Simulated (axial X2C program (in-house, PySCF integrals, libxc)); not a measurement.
Energy from the atoms of AtS⁻ without and with spin-orbit coupling, each for the lowest determinant of its search; each curve counts from its own atoms. Two-component run: Diatomic molecule, all-electron two-component X2C with atomic mean field, collinear spin, one determinant with the occupation by ω held, energies from the lowest atomic determinants, closed shells restricted. Computed with an in-house axial X2C program; basis dyall-acv3z and dyall-av3z; with the Gaunt term; method CCSD; correlated electrons 14; virtual cutoff 25 Eh; natural virtual spinors 90; charged fragment At-; Ω = 0. The other run uses one-electron spin-free X2C with complex orbitals, without the two-electron relativistic terms, so the difference isn't spin-orbit coupling alone; closed shells. Splines pass through the computed points, which are marked.

Methods: spin-free and two-component.

Q: Order the curves at 2.71 Å, where they differ most.

A: two-component −1.48, spin-free −1.35 eV, from lowest to highest.

Q: Give the computed values.

A: In eV:
| bond length (Å) | spin-free | two-component |
| --- | --- | --- |
| 2.31 | −1.16 | −1.19 |
| 2.38 | −1.37 | −1.41 |
| 2.46 | −1.46 | −1.53 |
| 2.53 | −1.48 | −1.57 |
| 2.62 | −1.44 | −1.55 |
| 2.71 | −1.35 | −1.48 |

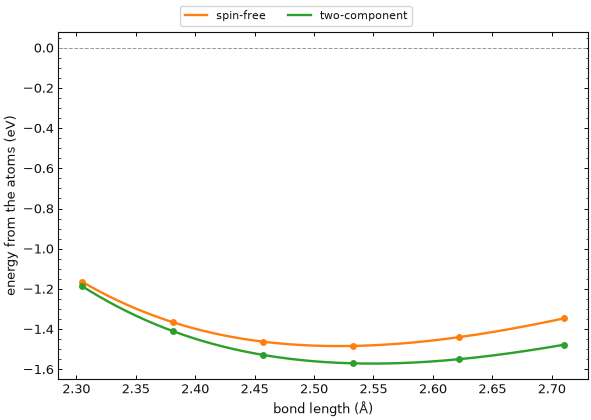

Cost: of two timed runs behind this (inputs of 2 atoms), the shorter took 29 s of wall time and the longer 40 s, on one thread of AMD EPYC 7B13 (Zen 3). The hosts were shared, so the times are rough.
